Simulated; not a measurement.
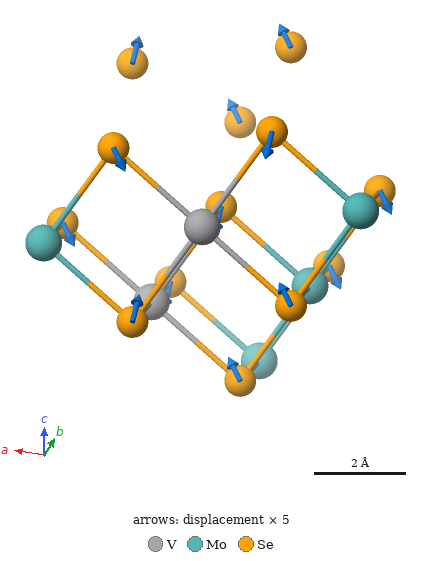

This is a relaxation of crystalline VMoSe$_{4}$ (a generated structure, set up in P2/m) (coarse preliminary run). The starting structure is drawn; blue arrows show the displacements (the part carried along by the change of the cell is left out), magnified 5 times.

The picture is a ball-and-stick view of the atoms within 5.0 Å of the atom that moves most (axes of the cell of the calculation), seen from a free direction.

All numbers below come from DFT PBE, scalar-relativistic, plane waves, PAW. Set-up: plane-wave cutoff 420 eV; k-point mesh 4 × 6 × 4; occupations gaussian; smearing width 0.1 eV; collinear spin; cell and atoms relaxed; force threshold 0.04 eV/Å; at most 70 steps.

Q: Describe the change and its energy.

A: Over 6 accepted moves (7 points after the start) the energy falls by 120 meV per atom. The largest force component goes from 1 to 0.013 eV/Å. Pressure: −8.60 GPa at the start and 0.24 GPa at the end. The SCF was repeated once at an unchanged geometry on a basis and grid sized afresh for the cell, which shifted the energy by 0.1 meV per atom at most. The largest moves relative to the cell, 0.15 Å, are those of Se atoms. Mo and V stay in place. The drawn cell changes as follows: a 6.195 → 5.749 Å (−7.2 %), b 3.577 → 3.308 Å (−7.5 %), c 6.539 → 7.077 Å (+8.2 %), β 90.0° → 89.7°; the volume changes by −7.1 %. Some distances before and after: Se–Se 3.577 → 3.240 Å, Se–V 2.634 → 2.493 Å, Mo–Se 2.634 → 2.543 Å. Among the angles between lasting bonds that change: Mo–Se–Mo 85.5° → 80.9°, Se–Mo–Se 85.5° → 80.9°, Se–Mo–Se 94.5° → 99.1°. The space group stays P2/m (No. 10). The program noted that the starting moments weren't kept.

Limits of the set-up: layers or molecules are held without a dispersion correction, so their spacing is unreliable.

Run time: the PBE cell relaxation behind this (6 atoms in its input) needed 5.6 min on one thread of Intel Xeon 6975P-C (Granite Rapids), with a peak memory of 0.82 GiB. The command was `dft run input.yaml --threads 1 --pin off --max-ram 2560MiB --backend cpu --events-out ev --progress --plain --runs-dir out`. The host was shared, and the program was a development build.
